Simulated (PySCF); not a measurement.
# EPR calculation, with input and output: C₃H₈BrN₂Si

System: C₃H₈BrN₂Si, multiplicity 2.
Method: UKS B3LYP, def2-TZVP-core on Br, pcH-1 on C H N Si, non-relativistic, mean-field spin-orbit, GIAO (PySCF 2.14.0).

It belongs to a series of runs on one base structure; here: H removed from Si.

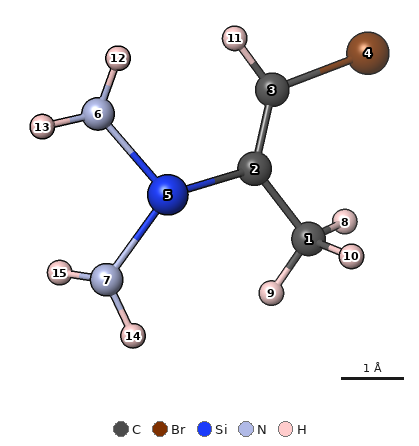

**Figure 1.** The structure (ball-and-stick view, seen at a tilt; atoms are numbered from 1 in the order of the input). Bond lengths as drawn: Br–C 1.91 Å, C–C 1.33 to 1.50 Å, C–H 1.08 to 1.09 Å, C–Si 1.88 Å, H–N 1.01 Å and N–Si 1.72 to 1.73 Å.

The input:
```
{"job": {"kind": "epr", "basis": "pcH-1"}, "charge": 0, "multiplicity": 2}
C     -1.743493    -0.016403    -0.943727
C     -0.751986     0.295992     0.134412
C     -1.111303     0.769788     1.326055
Br    -2.915818     1.130757     1.853582
Si     1.064172     0.235717    -0.341821
N      2.079528     0.244666     1.058793
N      1.638403    -1.101345    -1.264210
H     -2.723157    -0.230843    -0.521209
H     -1.420390    -0.876338    -1.528082
H     -1.846416     0.830200    -1.622767
H     -0.417073     1.007133     2.112339
H      2.024430     1.016842     1.701116
H      3.040119    -0.029894     0.932294
H      1.209799    -1.315555    -2.148940
H      1.868771    -1.952726    -0.769748
```

The first line tells a small driver script what to run in PySCF; the rest is the geometry in Å.

Launched with:
```bash
OMP_NUM_THREADS=1 python <driver script> task.json out
```

Output:
```
UKS, coarse grid
  cycle   1  E = -3092.23132761  |g| = 1.63e+00
  cycle   2  E = -3092.12654231  |g| = 8.77e-01
  cycle   3  E = -3092.23763415  |g| = 5.72e-01
  cycle   4  E = -3092.36308665  |g| = 9.09e-02
  cycle   5  E = -3092.36532303  |g| = 4.93e-02
  cycle   6  E = -3092.36651421  |g| = 9.44e-03
  cycle   7  E = -3092.36655211  |g| = 2.79e-03
  cycle   8  E = -3092.36655600  |g| = 8.12e-04
UKS, final grid
  cycle   1  E = -3092.36656489  |g| = 1.13e-03
  cycle   2  E = -3092.36656412  |g| = 1.83e-03
  cycle   3  E = -3092.36656552  |g| = 1.51e-04
  cycle   4  E = -3092.36656555  |g| = 1.04e-04
  cycle   5  E = -3092.36656557  |g| = 7.23e-05
  cycle   6  E = -3092.36656558  |g| = 2.62e-05
E = -3092.36656558 Eh   <S^2> = 0.7536 (exact 0.7500)
g shifts (ppm)      1          2          3
  rmc          -171       -171       -171
  gc             69         81         32
  oz_so        -997       2315       3115
  total       -1099       2225       2976
hyperfine (MHz)  atom isotope    a_iso     a_fc   dipolar eigenvalues
    0   13C      -0.79      -0.79     -0.77      0.02      0.75
    1   13C      93.24      93.41    -14.54     -3.74     18.28
    2   13C      26.88      26.49    -10.45     -9.58     20.03
    3  79Br      26.23      26.62    -26.87    -19.39     46.26
    4  29Si    -589.78    -590.79   -126.93     62.04     64.89
    5   14N       4.32       4.31     -6.17     -5.94     12.11
    6   14N      41.21      41.23     -1.98     -1.60      3.58
    7    1H      -3.39      -3.40     -1.57     -0.66      2.23
    8    1H      -0.22      -0.22     -2.26     -1.54      3.79
    9    1H      -3.93      -3.93     -2.41     -1.46      3.86
   10    1H      -6.66      -6.72     -3.53     -0.69      4.23
   11    1H      -4.74      -4.76     -7.64     -3.20     10.83
   12    1H      -8.43      -8.45     -8.09     -2.09     10.18
   13    1H      -3.04      -3.03     -5.27     -2.55      7.82
   14    1H      48.65      48.65     -3.54     -1.65      5.19
```

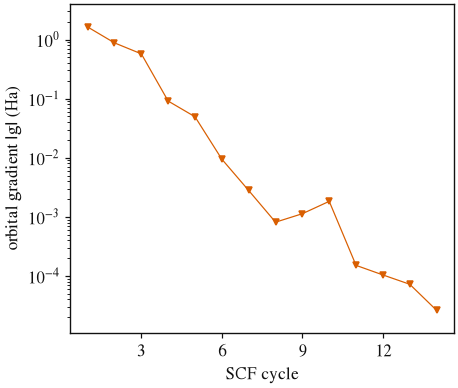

**Figure 2.** Convergence of the self-consistent field: orbital gradient |g| against the SCF cycle. All cycles printed in the log are drawn one after another.

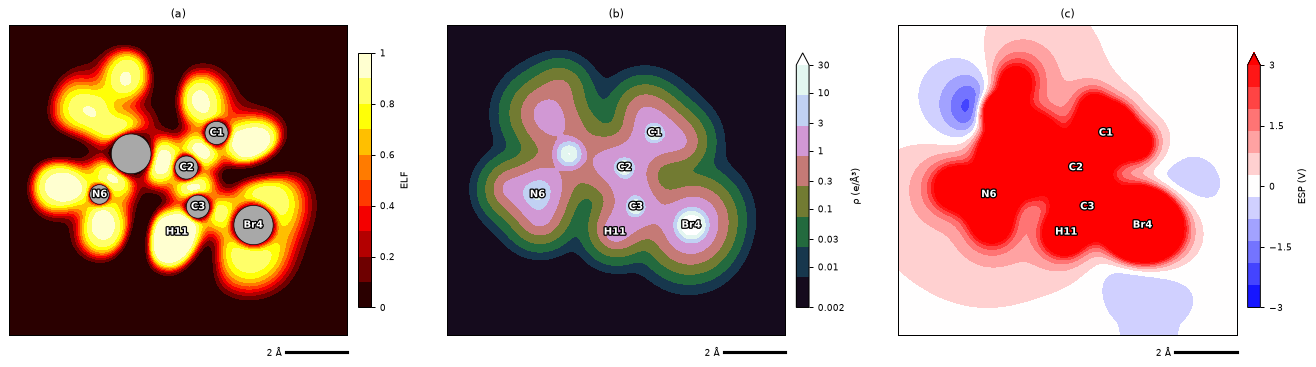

**Figure 3.** (a) ELF; (b) electron density; (c) molecular electrostatic potential on the plane of atoms C2, C3 and H11. Grey discs, where drawn, cover atomic cores. C–C (1.33 Å): ρ at the midpoint is about 2.3 e/Å³; the ELF peaks at about 0.95 between the atoms (a multiple bond by its length, whose ELF region spreads away from the axis). C–C (1.50 Å): ρ at the midpoint is about 1.7 e/Å³; the ELF peaks at about 0.95 between the atoms, which marks localised, shared-pair bonding. C–H (1.08 Å): ρ is about 2.1 e/Å³ halfway; the ELF climbs to about 1 towards the hydrogen, as it does in any bond to H; a covalent bond by its length.

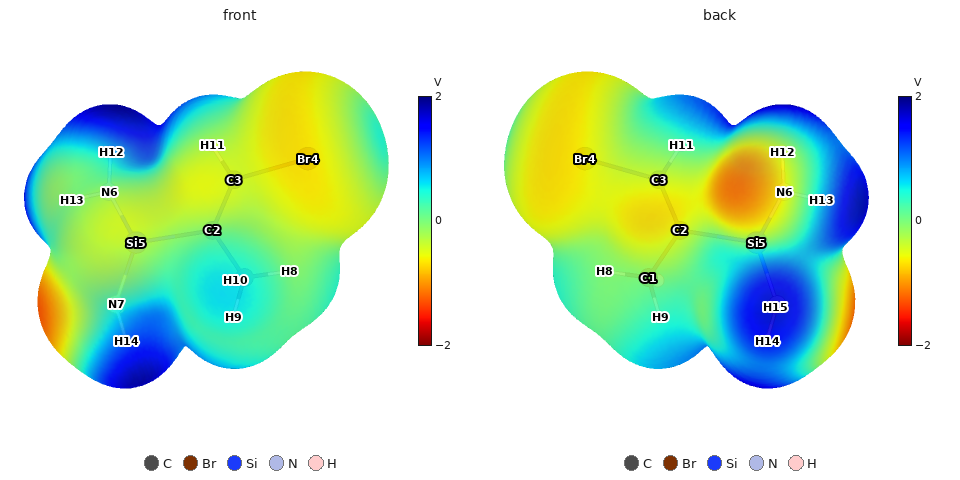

**Figure 4.** The electrostatic potential painted on the density surface at 0.002 e/bohr³, seen at a tilt and from behind; red is negative and blue positive.

Results in brief:

```tsv
quantity	value
outcome	converged
total energy	−3092.366566 hartree
⟨S²⟩	0.754
isotropic g	2.0037
hardware	1 CPU thread, shared host
wall time	4.5 min
peak memory	1.4 GiB
```

Hardware used: one thread of Arm Neoverse V1. The machine was shared with other jobs.
